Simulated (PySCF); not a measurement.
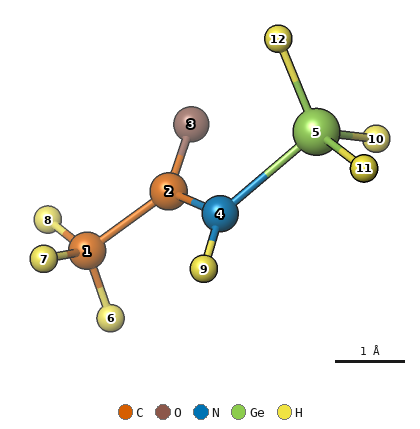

Fig. 1: The input geometry (ball-and-stick view, seen at a tilt; atoms are numbered from 1 in the order of the input). Sticks mark near contacts. Bond lengths as drawn: C–C 1.51 Å, C–H 1.09 Å, C–N 1.35 Å, C–O 1.22 Å, Ge–H 1.49 to 1.50 Å, Ge–N 1.85 Å and H–N 1.01 Å.

# Run report: C2H7GeNO, NMR shielding calculation

C2H7GeNO, SMILES CC(=O)[NH][GeH3], computed with GIAO OPBE/pcSseg-1 NMR shielding, non-relativistic, gas phase (PySCF 2.14.0).

The geometry comes from this level: GFN2-xTB. It belongs to a series of runs on one base structure; here: OPBE/pcSseg-1; aux def2-universal-jkfit; conv 1e-11. Figures and captions count atoms from 1; the log counts them from 0 in places.

### The input
```
{"job": {"kind": "nmr", "xc": "OPBE", "basis": "pcSseg-1", "pop": false, "scf": {"aux": "def2-universal-jkfit", "conv": 1e-11}}, "charge": 0, "multiplicity": 1}
C      2.020565    -0.067311     0.024325
C      0.554532    -0.112166     0.362672
O      0.117375    -0.408778     1.462261
N     -0.332165     0.185188    -0.604538
Ge    -2.062122     0.050887     0.039775
H      2.255049    -0.862249    -0.681579
H      2.273005     0.887335    -0.432320
H      2.607918    -0.208243     0.926937
H     -0.010581     0.432191    -1.527055
H     -2.305969    -1.358051     0.444899
H     -2.871741     0.416482    -1.171651
H     -2.244667     1.044028     1.130247
```

The first line tells a small driver script what to run in PySCF; the rest is the geometry in Å.

Machine: 1 CPU thread, shared host.

Run as:
```bash
OMP_NUM_THREADS=1 python <driver script> task.json out
```

### Output
```
final grid: 95264 points
cycle   1  E = -2287.4899591483  dE = -4.710e-02  |g| = 1.188e+00  |ddm| = 3.211e+00
cycle   2  E = -2285.8418925512  dE =  1.648e+00  |g| = 2.784e+00  |ddm| = 4.152e+00
cycle   3  E = -2287.5316717879  dE = -1.690e+00  |g| = 8.405e-01  |ddm| = 4.035e+00
cycle   4  E = -2287.6697514725  dE = -1.381e-01  |g| = 2.225e-01  |ddm| = 7.195e-01
cycle   5  E = -2287.6756412008  dE = -5.890e-03  |g| = 1.477e-01  |ddm| = 2.525e-01
cycle   6  E = -2287.6799446580  dE = -4.303e-03  |g| = 2.766e-02  |ddm| = 1.178e-01
cycle   7  E = -2287.6801133878  dE = -1.687e-04  |g| = 7.379e-03  |ddm| = 3.076e-02
cycle   8  E = -2287.6801251762  dE = -1.179e-05  |g| = 2.304e-03  |ddm| = 7.037e-03
cycle   9  E = -2287.6801264544  dE = -1.278e-06  |g| = 4.870e-04  |ddm| = 2.670e-03
cycle  10  E = -2287.6801265056  dE = -5.126e-08  |g| = 1.291e-04  |ddm| = 4.933e-04
cycle  11  E = -2287.6801265094  dE = -3.805e-09  |g| = 3.701e-05  |ddm| = 1.339e-04
cycle  12  E = -2287.6801265097  dE = -2.601e-10  |g| = 1.245e-05  |ddm| = 3.904e-05
cycle  13  E = -2287.6801265097  dE = -1.637e-11  |g| = 1.171e-06  |ddm| = 1.190e-05
cycle  14  E = -2287.6801265097  dE = -1.546e-11  |g| = 3.442e-07  |ddm| = 1.874e-06
cycle  15  E = -2287.6801265097  dE =  3.638e-12  |g| = 2.136e-07  |ddm| = 5.431e-07
converged SCF energy = -2287.6801265097

GIAO shielding tensors (ppm)
atom      isotropic    diamagn.    paramagn.     s11        s22        s33       span
  0 C      165.770     249.385     -83.615    144.813    157.591    194.906     50.092
  1 C       21.096     250.573    -229.477    -48.257     10.085    101.459    149.716
  2 O      -92.619     401.899    -494.518   -352.979   -180.242    255.365    608.344
  3 N      148.285     330.557    -182.272     55.378    144.266    245.211    189.833
  4 Ge    1485.964    2757.391   -1271.427   1362.098   1502.927   1592.866    230.769
  5 H       29.473      29.042       0.430     25.890     28.445     34.083      8.193
  6 H       29.598      29.438       0.160     25.694     29.040     34.060      8.367
  7 H       29.756      28.359       1.397     25.816     28.163     35.290      9.474
  8 H       27.093      36.006      -8.913     20.741     27.890     32.648     11.907
  9 H       27.113      29.166      -2.053     20.409     22.428     38.502     18.093
 10 H       27.650      29.001      -1.350     21.334     22.918     38.700     17.366
 11 H       27.092      29.141      -2.050     20.392     22.396     38.487     18.095
```

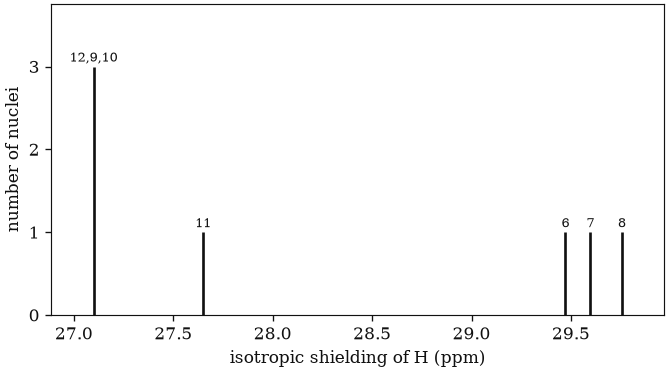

Fig. 2: Isotropic shieldings of the hydrogen nuclei in this fixed geometry, labelled by atom number; shielding grows to the right, so chemical shift grows to the left. The least shielded is H12 (27.1 ppm), the most shielded H8 (29.8 ppm).

### Key numbers

- outcome: converged
- total energy: −2287.680127 hartree
- HOMO: −5.88 eV
- LUMO: −0.37 eV
- dipole moment: 3.05 D
- isotropic shielding, C: 21.1 to 165.8 ppm
- isotropic shielding, O: −92.6 ppm
- isotropic shielding, N: 148.3 ppm
- isotropic shielding, Ge: 1486.0 ppm
- isotropic shielding, H: 27.1 to 29.8 ppm
- wall time: 21 s
- peak memory: 0.65 GiB

### Notes

Settings chosen away from the usual ones: OPBE/pcSseg-1; aux def2-universal-jkfit; conv 1e-11. Spin–orbit coupling is left out, which matters for the heavy atoms.

Hardware used: one thread of Arm Neoverse V1. The machine was shared with other jobs.
